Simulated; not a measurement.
## Random alloy of the zinc-blende GaP-GaAs line, x = 0.25 (64 atoms): from LDA to hybrid functionals

Aim: see how levels and forces of random alloy of the zinc-blende GaP-GaAs line, x = 0.25 (64 atoms) change from semilocal to hybrid functionals, and at what cost.

Method: Kohn-Sham DFT, PBE, PAW (set soft_2), plane waves.

## (1) The structure

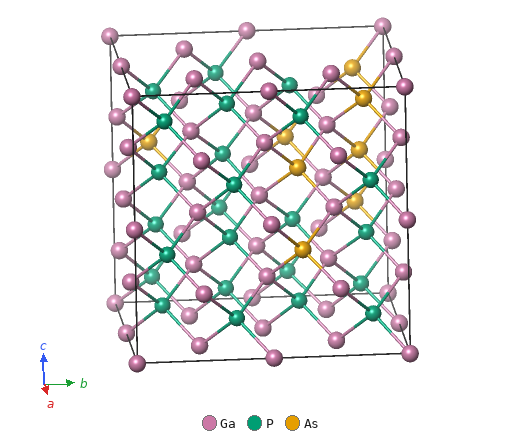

The cell as given, slightly off an axis (gallium pink, phosphorus teal, arsenic orange). Bonds to atoms that aren't drawn are left out. Some periodic images of atoms are drawn too.

The cell holds 64 atoms: 32 Ga, 24 P and 8 As. Cell: a = 11.140 Å, b = 11.140 Å, c = 11.140 Å, α = 90.0°, β = 90.0°, γ = 90.0°. It derives from GaP (zinc-blende GaP-GaAs) and GaAs, repeated 2×2×2. Zinc-blende GaP-GaAs: 64 atoms, 8 of 32 P sites given to As at random, cell and internal coordinates interpolated linearly between the end members (Vegard's rule); not relaxed, displaced by a Gaussian of 0.02 Å. Lattice constants are starting values near those of PBE.

What the set-up can't give: The host structure and its lattice constant were typed by rule, without a check against the phase diagram. The Brillouin zone is sampled at Γ only, in a cell whose shortest periodic width is 11 Å.

## (2) Plane-wave single point

This run is the reference for what follows, at a cutoff of 420 eV.

Input file input.yaml:

```yaml
crystal:
  lattice:
    - [11.14, 0.0, 0.0]
    - [0.0, 11.14, 0.0]
    - [0.0, 0.0, 11.14]
  atoms:
    - { symbol: Ga, position: [0.00292, 0.9989, 0.99905] }
    - { symbol: P, position: [0.12307, 0.12655, 0.12087] }
    - { symbol: Ga, position: [0.00313, 0.24863, 0.25057] }
    - { symbol: P, position: [0.12455, 0.37762, 0.3713] }
    - { symbol: Ga, position: [0.24942, 0.99931, 0.25204] }
    - { symbol: P, position: [0.37303, 0.12469, 0.37342] }
    - { symbol: Ga, position: [0.25008, 0.25105, 0.99802] }
    - { symbol: P, position: [0.37706, 0.37662, 0.1259] }
    - { symbol: Ga, position: [0.00162, 0.99877, 0.49978] }
    - { symbol: As, position: [0.12332, 0.12452, 0.62595] }
    - { symbol: Ga, position: [0.99876, 0.24929, 0.74877] }
    - { symbol: P, position: [0.12348, 0.37379, 0.87498] }
    - { symbol: Ga, position: [0.24799, 0.00042, 0.75298] }
    - { symbol: P, position: [0.37633, 0.12466, 0.87341] }
    - { symbol: Ga, position: [0.24866, 0.25304, 0.50009] }
    - { symbol: P, position: [0.37386, 0.37534, 0.62877] }
    - { symbol: Ga, position: [0.00022, 0.50111, 0.00054] }
    - { symbol: P, position: [0.12437, 0.62295, 0.12437] }
    - { symbol: Ga, position: [0.99962, 0.75105, 0.25151] }
    - { symbol: As, position: [0.12667, 0.87551, 0.37659] }
    - { symbol: Ga, position: [0.24865, 0.50225, 0.25092] }
    - { symbol: P, position: [0.37446, 0.62588, 0.37486] }
    - { symbol: Ga, position: [0.25203, 0.75273, 0.00392] }
    - { symbol: P, position: [0.37249, 0.87241, 0.12409] }
    - { symbol: Ga, position: [0.00029, 0.50157, 0.50057] }
    - { symbol: As, position: [0.12137, 0.62445, 0.62649] }
    - { symbol: Ga, position: [0.00041, 0.75137, 0.7496] }
    - { symbol: As, position: [0.12464, 0.87533, 0.87574] }
    - { symbol: Ga, position: [0.25036, 0.50021, 0.7488] }
    - { symbol: P, position: [0.37568, 0.62522, 0.87703] }
    - { symbol: Ga, position: [0.25215, 0.75033, 0.49933] }
    - { symbol: As, position: [0.37385, 0.87576, 0.62514] }
    - { symbol: Ga, position: [0.49938, 8.0e-05, 0.99889] }
    - { symbol: P, position: [0.62625, 0.1242, 0.1272] }
    - { symbol: Ga, position: [0.50072, 0.25107, 0.24803] }
    - { symbol: P, position: [0.6253, 0.37633, 0.37329] }
    - { symbol: Ga, position: [0.74952, 6.0e-05, 0.24753] }
    - { symbol: P, position: [0.87557, 0.12652, 0.37346] }
    - { symbol: Ga, position: [0.75063, 0.24764, 0.99993] }
    - { symbol: P, position: [0.8721, 0.37701, 0.12573] }
    - { symbol: Ga, position: [0.49996, 0.99861, 0.50229] }
    - { symbol: P, position: [0.62853, 0.12166, 0.62722] }
    - { symbol: Ga, position: [0.50292, 0.25061, 0.74785] }
    - { symbol: P, position: [0.62655, 0.37468, 0.87392] }
    - { symbol: Ga, position: [0.74779, 0.00099, 0.75142] }
    - { symbol: P, position: [0.87388, 0.12593, 0.87295] }
    - { symbol: Ga, position: [0.75144, 0.25008, 0.49967] }
    - { symbol: P, position: [0.87482, 0.37656, 0.62635] }
    - { symbol: Ga, position: [0.50095, 0.50025, 0.00014] }
    - { symbol: P, position: [0.62611, 0.62542, 0.12623] }
    - { symbol: Ga, position: [0.49944, 0.74563, 0.25187] }
    - { symbol: P, position: [0.62893, 0.87579, 0.37482] }
    - { symbol: Ga, position: [0.74976, 0.49979, 0.25003] }
    - { symbol: As, position: [0.87299, 0.62407, 0.37321] }
    - { symbol: Ga, position: [0.75045, 0.74947, 0.00089] }
    - { symbol: P, position: [0.87469, 0.87677, 0.12538] }
    - { symbol: Ga, position: [0.50393, 0.4966, 0.49884] }
    - { symbol: As, position: [0.62662, 0.62954, 0.62455] }
    - { symbol: Ga, position: [0.50008, 0.74959, 0.75239] }
    - { symbol: As, position: [0.62448, 0.87622, 0.87443] }
    - { symbol: Ga, position: [0.74772, 0.50056, 0.7509] }
    - { symbol: P, position: [0.87732, 0.6248, 0.87389] }
    - { symbol: Ga, position: [0.75101, 0.75043, 0.5005] }
    - { symbol: P, position: [0.87487, 0.87708, 0.62566] }
kpoints:
  mp_grid: { grid: [1, 1, 1] }
hamiltonian:
  xc: pbe
scf:
  occupations: { method: fermi_dirac, width: 0.025 }
output:
  forces: true
  stress: true
  populations: true
  dos:
    method: { smearing: { sigma: 0.08 } }
    de: 0.1
    projected: { site_lists: { As: [As], Ga: [Ga], P: [P] } }
  eigenvalues: true
  write_density: true
  write_potential: true
  volumetric_format: npy
```

Command:

```
$ dft run input.yaml --threads 4 --pin off --max-ram 8192MiB --backend cpu --events-out ev --progress --plain --runs-dir out
```

Numbers of over 12 decimals in the logs are rounded to 6 here.

The log of the run:

```text
Engine: dft, x86_64-unknown-linux-gnu
Pseudopotentials: kind: paw
Pseudopotential: Ga, paw, valence charge 13, recommended cutoff 420 eV (normal), Ga.paw
Pseudopotential: P, paw, valence charge 5, recommended cutoff 420 eV (normal), P.paw
Pseudopotential: As, paw, valence charge 15, recommended cutoff 420 eV (normal), As.paw
[... 5 lines on functional and potentials left out ...]
Crystal: 64 atoms, lattice volume = 1382.470 Å³
Basis set: ecut = 420 eV, 27081 PW (Γ), exchange–correlation on 150×150×150 points (8 copies of the dense FFT grid, shifted against one another)
Bands: 394, of which v1, the nominal top of the filled ones, is band 328 counted from 1 (327 counted from 0)
Symmetry: 1 space group operations
Space group: P1 (ITA 1), of the structure as read, at distance tolerance 1.1e-4 Å
k-points: 1
[... 7 lines on functional and potentials left out ...]
Initial density: superposition of atomic densities (neutral atoms: chi_scale 0, normalization atom), corrected by the library's trained network
Initial wavefunctions: pseudopotential atomic-orbital guess
Functional: x = pbe(κ = 0.804, μ = 0.219515), c = pbe(β = 0.066725)
SCF iter   1: F=—  HF=-178061.889343 eV  |F-HF|=—  |Δ(HF+E_count)|=         —  Δρ=1.72e-3  dr2=3.00e-2  ethr=1.77e-3  ⟨swp⟩=7.0  Hψ=1587  notcnv=0
preconditioner: auto → Resta (q_TF=auto, 2.410 Å⁻¹)  ε∞=4.0  [insulator: Δε(μ)=1.152 eV  Ē_g=13.876 eV  σ=0.025 eV  W_gap=1.00  n_scr=340 (ndim 8)  ℏωp=24.0 eV  f_vac=0.033  D(μ)=0.00/eV (n_scr^D=0)  ε∞_Penn≈4.0]
SCF iter   2: F=—  HF=-178061.830686 eV  |F-HF|=—  |Δ(HF+E_count)|=   5.87e-2  Δρ=6.90e-4  dr2=7.88e-3  ethr=4.57e-6  ⟨swp⟩=3.0  Hψ=854  notcnv=0  defer=49
SCF iter   3: F=—  HF=-178061.830988 eV  |F-HF|=—  |Δ(HF+E_count)|=   3.02e-4  Δρ=4.55e-4  dr2=1.49e-3  ethr=1.20e-6  ⟨swp⟩=2.0  Hψ=667  notcnv=0  defer=49
SCF iter   4: F=—  HF=-178061.829957 eV  |F-HF|=—  |Δ(HF+E_count)|=   1.03e-3  Δρ=1.43e-4  dr2=2.18e-4  ethr=2.27e-7  ⟨swp⟩=2.0  Hψ=627  notcnv=0  defer=49
SCF iter   5: F=—  HF=-178061.829968 eV  |F-HF|=—  |Δ(HF+E_count)|=   1.02e-5  Δρ=3.70e-5  dr2=1.99e-5  ethr=3.32e-8  ⟨swp⟩=2.0  Hψ=667  notcnv=0  defer=49
SCF iter   6: F=—  HF=-178061.829207 eV  |F-HF|=—  |Δ(HF+E_count)|=   7.60e-4  Δρ=2.15e-5  dr2=4.97e-6  ethr=3.03e-9  ⟨swp⟩=3.0  Hψ=670  notcnv=0  defer=49
SCF iter   7: F=—  HF=-178061.829208 eV  |F-HF|=—  |Δ(HF+E_count)|=   3.56e-7  Δρ=8.81e-6  dr2=7.72e-7  ethr=7.58e-10  ⟨swp⟩=2.0  Hψ=667  notcnv=0  defer=49
SCF iter   8: F=—  HF=-178061.829208 eV  |F-HF|=—  |Δ(HF+E_count)|=   8.12e-7  Δρ=1.62e-6  dr2=1.09e-7  ethr=1.18e-10  ⟨swp⟩=2.0  Hψ=667  notcnv=0  defer=49
SCF iter   9: F=-178061.829208 eV  HF=-178061.829208 eV  |F-HF|=6.00e-9  |Δ(HF+E_count)|=   1.63e-8  Δρ=7.23e-7  dr2=7.24e-9  ethr=1.52e-11  ⟨swp⟩=19.0  Hψ=3522  notcnv=0
SCF 1 converged in 9 iterations: F = -178061.829208 eV  dr2 = 7.24e-9
  greatest PAW one-centre occupation: 0.999 electrons in one spin orbital (limit 2), on the As atom at site 27 (counted from 0), in its partial waves of l = 2
SCF converged after 9 iterations
Free energy (F): -178061.829208 eV
Harris-Foulkes:  -178061.829208 eV  (|F-HF|=6.00e-9)
Internal energy: -178061.829208 eV  (E = F + TS)
E sigma→0 (E₀):  -178061.829208 eV
Fermi energy:    7.575325 eV
--- Per-component energies (eV) ---
  E_band       = -4172.668186
  E_kinetic    = 6206.484356
  E_local      = -90549.038054  (includes V_loc(G=0)·N_el)
  E_nonlocal   = 9055.785959
  E_hartree    = 43291.050433
  E_xc         = -4307.647355
  E_vxc        = -3932.578776  (∫ρ·V_xc dr)
  E_paw        = -92019.056557  (= ΣΔE_a)
  E_vpaw       = -11535.425289  (= ΣTr[D̂ρ^β])
  E_aug_tail   = -0.003404  (compensation charges beyond the density's cutoff)
  E_ewald      = -49739.404586
  E_smearing   = -0.000000  (= −TS)
  E_closure    = -0.000000  (closes the sum)
  Σ components = -178061.829208   (vs F -178061.829208, Δ=0.00e0)
--- Forces (eV/Å), atoms counted from 1 ---
  atom   1  Ga    -0.91499689     0.61790894     0.38853372
  atom   2  P      0.39798951    -0.16127810     0.39034425
  atom   3  Ga    -0.38759188     0.23112487    -0.28412724
  atom   4  P      0.06745125    -0.13570131     0.46441344
  atom   5  Ga     0.30170624     0.53370097    -0.84045674
  atom   6  P      0.34181577     0.22260948     0.23850097
  atom   7  Ga     0.15735055     0.02425041     0.07538129
  atom   8  P     -0.28685076    -0.04446386    -0.13395945
  atom   9  Ga    -1.02965708     0.21961668     0.02870334
  atom  10  As     0.23793021     0.16616621    -0.15638225
  atom  11  Ga    -0.41582228     0.51082400     0.45464648
  atom  12  P      0.10484118     0.17802362    -0.07421799
  atom  13  Ga     0.55562086     0.42824273     0.07301640
  atom  14  P     -0.02015457     0.21091107     0.11336563
[...]
atom  63  Ga     0.23565376     0.92674022    -0.14940884
  atom  64  P     -0.02070102    -0.08453288    -0.01268109
  max |Σ_I F_I| component: 1.66e-6 eV/Å
--- Stress (GPa, compression-positive) ---
        0.263007       0.087644      -0.100003
        0.087644       0.282375       0.134851
       -0.100003       0.134851       0.280280
  P = ⅓ Tr σ = 0.2752 GPa (2.752 kbar)
--- Band table (eV) ---
  k-point 0: bands = ["-28.0229", "-28.0207", "-28.0193", "-28.0174", [... 378 levels ...], "11.7055", "11.7143", "11.7248", "11.7664", "12.4325", "12.4416", "12.4484", "12.4575", "12.4955", "12.5053", "12.5230", "12.5310"]
--- Löwdin populations: 64 sites ---
  site symbol       q [e]
     0     Ga     12.9203
     1      P      5.0372
     2     Ga     12.9201
[...]
63      P      5.0435
  spilling = 0.002201 (of n_electrons = 656.000000)
```

Wall time 29 s (4 threads of AMD EPYC 7B13 (Zen 3), shared host); peak memory 1.9 GiB; 96 s of CPU time.

The run gave:

```
free energy                                      : -178061.8292 eV
free energy per atom                             : -2782.2161 eV/atom
SCF cycles                                       : 9
pressure                                         : 0.2752 GPa
r.m.s. force component                           : 0.3405 eV/Å
longest force                                    : 1.17 eV/Å
Fermi energy                                     : 7.575 eV
gap (highest filled to lowest empty level) : 1.144 eV
spilling of the projection                       : 0.002201
```

The r.m.s. force component of 0.34 eV/Å and the pressure of 0.28 GPa set the scale for the differences below.

(Continued in part 2 of 4.)

[Logs are printed without paths, hosts, clocks, repeated set-up lines and the standing remarks that a program may print on its own settings, such as how far it seeks lower states.]

[Hosts, paths, dates, database ids (printed as entryN), source tags and the programs' standing remarks are cut or masked in the printed files.]
